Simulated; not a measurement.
## Run report: GeN2H4, geometry relaxation

The run: geometry relaxation of GeN2H4, SMILES [NH2][Ge][NH2]. Method and program: PBE0/def2-SVP, RKS.

The geometry comes from this level: PBE0-D4/def2-TZVP. Figures and captions count atoms from 1; the log counts them from 0 in places.

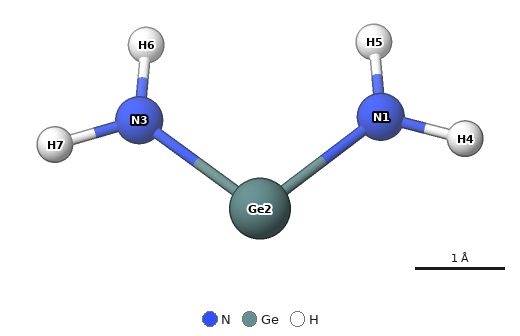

The structure as given in the input (ball-and-stick view, seen at a tilt; atoms are numbered from 1 in the order of the input). Sticks mark near contacts. Bond lengths as drawn: Ge–N 1.83 Å and H–N 1.01 Å.

Results in brief

- outcome: converged
- total energy: −2188.204945 hartree
- basis functions: 80
- largest force: 0.007 eV/Å
- SCF solution under orbital rotations: stable
- dipole moment: 1.81 D
- hardware: 1 thread of Arm Neoverse V1, 24 GiB of memory available, shared host
- wall time: 16 s
- peak memory: 0.16 GiB

Input
```yaml
crystal:
  periodic: [false, false, false]
  atoms:
    - {symbol: "N", position_ang: [-1.179700, 0.092100, -0.683900]}
    - {symbol: Ge, position_ang: [-0.069700, -1.237600, -0.102500]}
    - {symbol: N, position_ang: [1.194700, -0.165000, 0.665000]}
    - {symbol: H, position_ang: [-2.029900, -0.124000, -1.176400]}
    - {symbol: H, position_ang: [-1.047800, 1.084700, -0.566600]}
    - {symbol: H, position_ang: [1.191600, 0.842500, 0.702200]}
    - {symbol: H, position_ang: [2.002000, -0.560700, 1.116500]}
basis:
  gaussian: {orbitals: def2-SVP}
hamiltonian: {xc: {name: PBE0}}
relax: {}
```

Command:
```bash
dft run run.yaml --threads 1 --pin off --max-ram 3480MiB --events-out events.jsonl --progress --plain --runs-dir runs
```

Log
```
The last accepted step is kept in runs//last_step.txt (removed where the run ends without a failure and the disk answers)
Functional definition: PBE0
  name "PBE0"
  parameter a = 0.25
  parameter kappa = 0.804
  parameter beta = 0.06672455060314922
  exchange = (1 - a)*pbe_x(kappa = kappa, mu = beta*pi^2/3) + a*exact_x
  correlation = pbe_c(beta = beta)
874 factors; integrals over basis functions are off by at most 4.1e-4 eV
mean field evaluation 1: about -59533.6860 eV, gradient 7.2e1 eV
mean field evaluation 2: about -59514.3119 eV, gradient 1.1e2 eV
mean field evaluation 4: about -59544.0516 eV, gradient 3.4e0 eV
mean field evaluation 8: about -59544.0852 eV, gradient 1.8e-2 eV
mean field -59544.08521831 eV, -2188.2047713425 hartree, gradient 3.5e-5 eV, S^2 0.000000; 0 other end points of the search recorded, 0 dependent functions left out
the calculation of the forces begins
reference -59544.08524192 eV, -2188.2047722099 hartree; 25, 25 occupied and 55, 55 virtual orbitals, 874 factors
relax step   1: F+E_penalty+E_count = -59544.08521831 eV  Δ(F+E_penalty+E_count) = +0.000e0 eV  max|allowed force component| = 3.241e-1 eV/Å  Δτ_max = 0.0000 Å  (24 SCF iters, accepted)
these checks for a lower state are left out or cut short: starts, cluster_reference, orbital_swaps, neighbouring_geometries, increment
874 factors; integrals over basis functions are off by at most 4.3e-4 eV
mean field evaluation 16: about -59544.0749 eV, gradient 1.1e-3 eV
mean field -59544.08960408 eV, -2188.2049325165 hartree, gradient 6.1e-5 eV, S^2 0.000000; 0 other end points of the search recorded, 0 dependent functions left out
the calculation of the forces begins
reference -59544.08962777 eV, -2188.2049333870 hartree; 25, 25 occupied and 55, 55 virtual orbitals, 874 factors
relax step   2: F+E_penalty+E_count = -59544.08960408 eV  Δ(F+E_penalty+E_count) = -4.386e-3 eV  max|allowed force component| = 8.187e-2 eV/Å  Δτ_max = 0.0098 Å  (26 SCF iters, accepted)
these checks for a lower state are left out or cut short: starts, cluster_reference, orbital_swaps, neighbouring_geometries, increment
874 factors; integrals over basis functions are off by at most 4.3e-4 eV
mean field -59544.08979950 eV, -2188.2049396978 hartree, gradient 5.8e-5 eV, S^2 0.000000; 0 other end points of the search recorded, 0 dependent functions left out
the calculation of the forces begins
reference -59544.08982321 eV, -2188.2049405694 hartree; 25, 25 occupied and 55, 55 virtual orbitals, 874 factors
relax step   3: F+E_penalty+E_count = -59544.08979950 eV  Δ(F+E_penalty+E_count) = -1.954e-4 eV  max|allowed force component| = 1.230e-2 eV/Å  Δτ_max = 0.0118 Å  (25 SCF iters, accepted)
these checks for a lower state are left out or cut short: starts, cluster_reference, orbital_swaps, neighbouring_geometries, increment
874 factors; integrals over basis functions are off by at most 4.3e-4 eV
mean field -59544.08990898 eV, -2188.2049437213 hartree, gradient 2.5e-5 eV, S^2 0.000000; 0 other end points of the search recorded, 0 dependent functions left out
the calculation of the forces begins
reference -59544.08993270 eV, -2188.2049445929 hartree; 25, 25 occupied and 55, 55 virtual orbitals, 874 factors
relax step   4: F+E_penalty+E_count = -59544.08990898 eV  Δ(F+E_penalty+E_count) = -1.095e-4 eV  max|allowed force component| = 1.036e-2 eV/Å  Δτ_max = 0.0087 Å  (22 SCF iters, accepted)
these checks for a lower state are left out or cut short: starts, cluster_reference, orbital_swaps, neighbouring_geometries, increment
874 factors; integrals over basis functions are off by at most 4.3e-4 eV
mean field evaluation 32: about -59544.0899 eV, gradient 7.3e-2 eV
mean field -59544.08992472 eV, -2188.2049442996 hartree, gradient 3.8e-5 eV, S^2 0.000000; 0 other end points of the search recorded, 0 dependent functions left out
the calculation of the forces begins
reference -59544.08994844 eV, -2188.2049451712 hartree; 25, 25 occupied and 55, 55 virtual orbitals, 874 factors
relax step   5: F+E_penalty+E_count = -59544.08992472 eV  Δ(F+E_penalty+E_count) = -1.574e-5 eV  max|allowed force component| = 5.315e-3 eV/Å  Δτ_max = 0.0011 Å  (19 SCF iters, accepted)
```

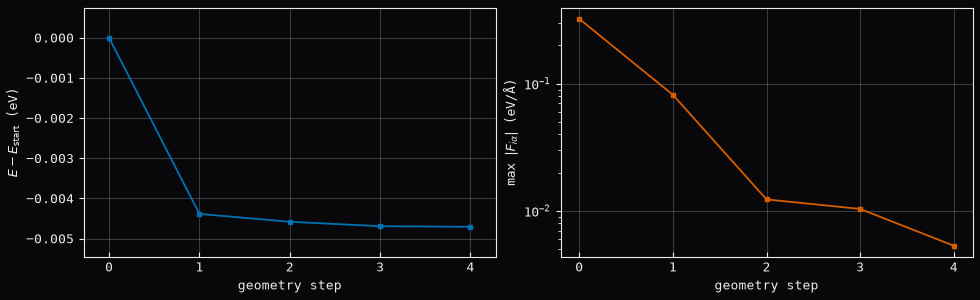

Progress of the relaxation, step by step (the first geometry is step 0 here and step 1 in the log). After 4 geometry steps the energy has fallen by 0.005 eV. Largest force component: 0.32 eV/Å at the start, 0.0053 eV/Å at the end. The largest move after the best rigid fit is that of H7, 0.009 Å. By element the largest moves are H 0.009 Å, Ge 0.002 Å, N 0.002 Å. Among the contacts that change: N1–H5 1.008 → 1.015 Å, N1–H4 1.006 → 1.013 Å. (Atoms are counted from 1 in the order of the input.)

```
874 factors; integrals over basis functions are off by at most 4.3e-4 eV
mean field -59544.08992472 eV, -2188.2049442996 hartree, gradient 3.8e-5 eV, S^2 0.000000; 1 other end points of the search recorded, 0 dependent functions left out
the calculation of the forces begins
reference -59544.08994844 eV, -2188.2049451713 hartree; 25, 25 occupied and 55, 55 virtual orbitals, 874 factors
Total energy: -59544.08994844 eV, -2188.2049451713 hartree
Atom 0 at    -1.180375     0.090447    -0.682893 Å, force     0.005315    -0.003520     0.002329 eV/Å
Atom 1 at    -0.070667    -1.237205    -0.100687 Å, force     0.000017     0.000741     0.000101 eV/Å
Atom 2 at     1.193874    -0.166624     0.666039 Å, force    -0.005171    -0.002459    -0.003566 eV/Å
Atom 3 at    -2.034862    -0.127774    -1.181554 Å, force     0.001493     0.003684     0.001395 eV/Å
Atom 4 at    -1.050400     1.090935    -0.569114 Å, force    -0.005157    -0.000716    -0.002853 eV/Å
Atom 5 at     1.194537     0.847867     0.706319 Å, force     0.004891    -0.001784     0.002893 eV/Å
Atom 6 at     2.009092    -0.565647     1.116190 Å, force    -0.001388     0.004054    -0.000299 eV/Å
Dipole moment:     0.024576     0.375324     0.028272 e Å
```

Trajectory as extended XYZ (Å, eV, eV/Å), 5 frames, from step=1 to step=5
```
7
Properties=species:S:1:pos:R:3:forces:R:3 step=1 energy=-59544.08522
N    -1.1797    0.0921   -0.6839    0.2660  -0.2779   0.1397
Ge   -0.0697   -1.2376   -0.1025    0.0010   0.0388   0.0058
N     1.1947   -0.1650    0.6650   -0.2956  -0.2166  -0.1786
H    -2.0299   -0.1240   -1.1764   -0.2791  -0.0659  -0.1642
H    -1.0478    1.0847   -0.5666    0.0327   0.3223   0.0326
H     1.1916    0.8425    0.7022    0.0078   0.3241   0.0191
H     2.0020   -0.5607    1.1165    0.2672  -0.1248   0.1456
7
Properties=species:S:1:pos:R:3:forces:R:3 step=2 energy=-59544.08960
N    -1.1809    0.0909   -0.6820    0.0739  -0.0781   0.0397
Ge   -0.0722   -1.2376   -0.0980    0.0036   0.0150  -0.0035
N     1.1933   -0.1662    0.6672   -0.0819  -0.0616  -0.0492
H    -2.0321   -0.1268   -1.1834   -0.0612  -0.0038  -0.0306
H    -1.0479    1.0893   -0.5678   -0.0044   0.0733  -0.0014
H     1.1911    0.8467    0.7062    0.0156   0.0712   0.0092
H     2.0100   -0.5644    1.1121    0.0543  -0.0159   0.0357
7
Properties=species:S:1:pos:R:3:forces:R:3 step=3 energy=-59544.08980
N    -1.1790    0.0906   -0.6854    0.0072  -0.0079   0.0035
Ge   -0.0676   -1.2372   -0.1061   -0.0051   0.0030   0.0094
N     1.1953   -0.1665    0.6635   -0.0070  -0.0070  -0.0043
H    -2.0386   -0.1280   -1.1752    0.0114   0.0098  -0.0031
H    -1.0487    1.0909   -0.5696   -0.0123  -0.0038  -0.0031
H     1.1943    0.8481    0.7042    0.0081  -0.0059   0.0088
H     2.0054   -0.5659    1.1229   -0.0023   0.0118  -0.0112
7
Properties=species:S:1:pos:R:3:forces:R:3 step=4 energy=-59544.08991
N    -1.1807    0.0904   -0.6824    0.0007  -0.0008  -0.0007
Ge   -0.0710   -1.2373   -0.1001    0.0005   0.0011  -0.0007
N     1.1936   -0.1666    0.6665    0.0004  -0.0011  -0.0008
H    -2.0345   -0.1278   -1.1826    0.0096   0.0079   0.0076
H    -1.0500    1.0910   -0.5687   -0.0083  -0.0078  -0.0052
H     1.1940    0.8480    0.7061    0.0073  -0.0094   0.0037
H     2.0098   -0.5657    1.1154   -0.0104   0.0102  -0.0038
7
Properties=species:S:1:pos:R:3:forces:R:3 step=5 energy=-59544.08993
N    -1.1804    0.0904   -0.6829    0.0053  -0.0035   0.0023
Ge   -0.0707   -1.2372   -0.1007    0.0000   0.0007   0.0001
N     1.1939   -0.1666    0.6660   -0.0052  -0.0025  -0.0036
H    -2.0349   -0.1278   -1.1816    0.0015   0.0037   0.0014
H    -1.0504    1.0909   -0.5691   -0.0052  -0.0007  -0.0029
H     1.1945    0.8479    0.7063    0.0049  -0.0018   0.0029
H     2.0091   -0.5656    1.1162   -0.0014   0.0041  -0.0003
```

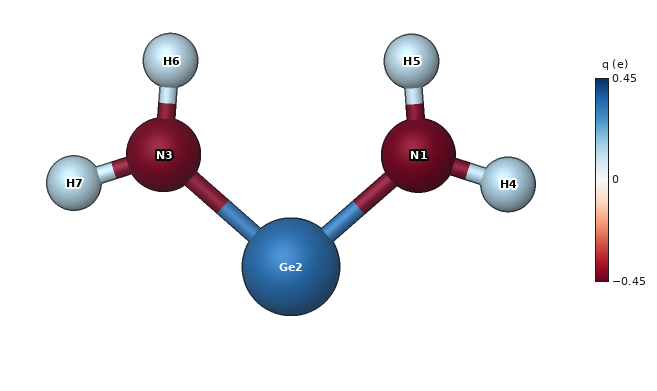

Mulliken charges, as the colour of each atom (ball-and-stick view, seen on its broad side; atoms are numbered from 1 in the order of the input). By element: N −0.43, Ge +0.35 and H +0.12 to +0.14 e.
